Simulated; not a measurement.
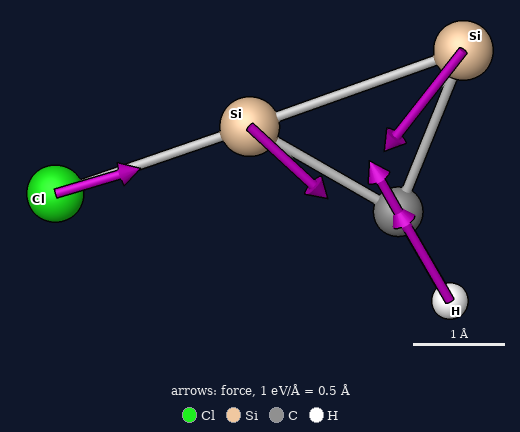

Starting geometry of CHClSi2 with the computed forces as purple arrows. The picture is a ball-and-stick view, seen at a tilt.



Level of theory: RKS PBE-D4/def2-SVP. (force threshold 0.03 eV/Å; at most 250 steps)

Question: What follows when this structure is relaxed?

Answer: It isn't relaxed: the largest force vector, on a Si atom, is 3.02 eV/Å. The atoms end up moving mostly along the starting forces (cosine between the two patterns 0.89). The energy falls by 1.133 eV in 4 geometry steps. The largest force component goes from 2.3 to 0.017 eV/Å. The Cl atom moves most after the best rigid fit: 0.27 Å. Largest moves by element: Cl 0.27 Å, Si 0.20 Å, H 0.19 Å, C 0.09 Å. Some distances before and after: Si–Si 2.525 → 2.288 Å, Cl–Si 2.288 → 2.078 Å, C–Si 2.063 → 1.873 Å, C–Si 1.931 → 1.750 Å.

Cost: the run behind this (5 atoms in its input) took 6 s of wall time on 2 threads of Arm Neoverse V1. Launch command: `dft run in.yaml --threads 2 --pin off --events-out ev --progress --plain --max-ram 4352MiB`. The host was shared with other jobs. The program was a development build.
